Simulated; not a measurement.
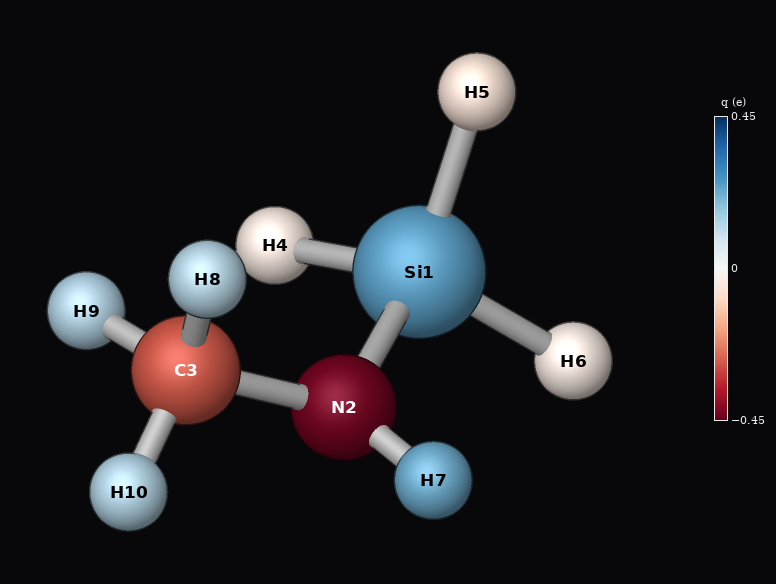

Atoms are coloured by their Mulliken charges. The computed structure is the end point of a PBE0-D4/def2-TZVP optimisation. Properties computed with RKS PBE0-D4/def2-TZVP.

Give the Mulliken charges atom by atom.

```json
{"atom": "Si1", "value (e)": "0.24"}
{"atom": "N2", "value (e)": "−0.43"}
{"atom": "C3", "value (e)": "−0.28"}
{"atom": "H4", "value (e)": "−0.04"}
{"atom": "H5", "value (e)": "−0.05"}
{"atom": "H6", "value (e)": "−0.03"}
{"atom": "H7", "value (e)": "0.22"}
{"atom": "H8", "value (e)": "0.12"}
{"atom": "H9", "value (e)": "0.13"}
{"atom": "H10", "value (e)": "0.13"}
```

Mulliken values depend strongly on the basis set and can even reverse the polarity of a bond.

The PBE0-D4/def2-TZVP relaxation behind this (10 atoms in its input) took 4.4 s (wall time) on 8 threads of Arm Neoverse V2. The host was shared with other jobs. The program was a development build.
